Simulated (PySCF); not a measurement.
```xyz
11
charge 0, multiplicity 1
Ni   -0.0208   -0.0185   -0.6711
As    0.0340    0.0260    1.6389
H     0.6966    1.1644    2.3892
H     0.7146   -1.0816    2.4193
H    -1.2383    0.0257    2.4634
C     1.6834   -0.0486   -1.2119
O     2.7603   -0.0686   -1.5902
C    -0.8506    1.4723   -1.2118
O    -1.3547    2.4175   -1.6070
C    -0.8946   -1.5115   -1.1280
O    -1.4317   -2.4628   -1.4600
```

Work out the structure from the coordinates.

Formula C₃H₃AsNiO₃. Its SMILES string is `[O+]#[C-]->[Ni](<-[AsH3])(<-[C-]#[O+])<-[C-]#[O+]`. Coordination, clear cases only: 1 Ni tetrahedral; 3 C linear.

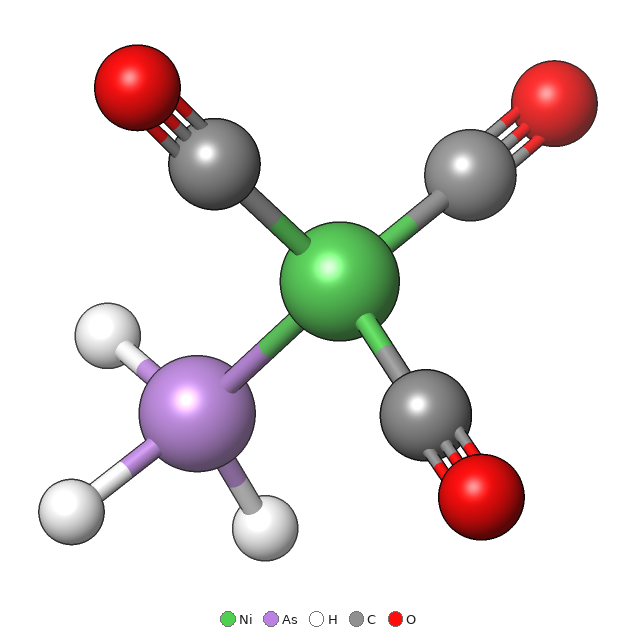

Simulated data, not a measurement (program: PySCF).

Run time: the TDDFT B3LYP/def2-SVPD run behind this (11 atoms in its input) needed 72 s on one thread of Arm Neoverse V2, with a peak memory of 0.99 GiB. The host was shared, so the time is rough.
